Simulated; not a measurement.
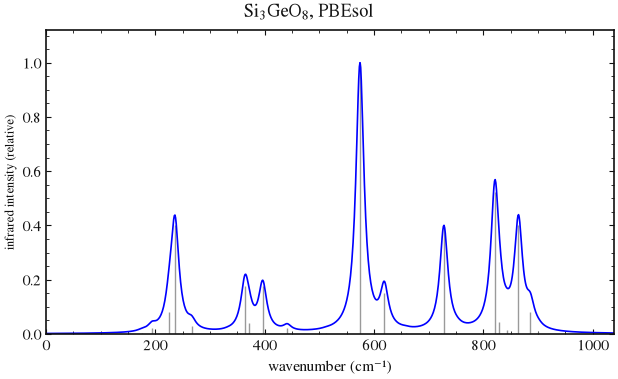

Caption: Infrared spectrum of the zone-centre phonons for Si₃GeO₈, space group Pmm2 (No. 25) (cell built by us, not taken from a database). Lines are broadened by Lorentzians of 18 cm⁻¹ full width; the spectrum is scaled to its strongest line. These are zero-field (TO) frequencies; inactive modes don't show. Modes with imaginary frequency are left out of the spectrum.

One mode is imaginary, the softest at 78.4i cm⁻¹, so the structure is dynamically unstable. The strongest infrared line is at 574.2 cm⁻¹, followed by 821.0 (52 % of it), 235.8 (40 % of it) and 864.1 (40 % of it).

How it was computed, with an electronic-structure code: perturbation theory at the zone centre of a relaxed insulator, optical modes (intensities summed over a level), dielectric tensors and Born charges, a negative frequency is imaginary, spin-unpolarised plane waves. Level: PBEsol.

| setting | value |
| --- | --- |
| periodic directions | 3 |
| potentials | PAW |
| wave cutoff | 420 eV |
| k mesh | 6×4×4 |

The given structure:
```
Si O Ge
1.0
     3.43947    0.00000    0.00000
     0.00000    5.51012    0.00000
     0.00000    0.00000    6.43822
Si O Ge
3 8 1
Direct
  0.50000 0.24762 0.58212
  0.00000 0.00000 0.90019
  0.50000 0.75238 0.58212
  0.50000 0.00000 0.43684
  0.00000 0.22792 0.07074
  0.00000 0.23786 0.67028
  0.50000 0.00000 0.82151
  0.50000 0.50000 0.44053
  0.00000 0.77208 0.07074
  0.00000 0.76214 0.67028
  0.50000 0.50000 0.81817
  0.00000 0.50000 0.93648
```

Caveats: empty bands loosely converged; reference bands not vouched for.

Cost: the PBEsol phonon run behind this needed 1.8 min on one NVIDIA H100 GPU, with 2 threads of AMD EPYC 7R13 (Zen 3). The host was shared, so the time is rough. The program was a development build.
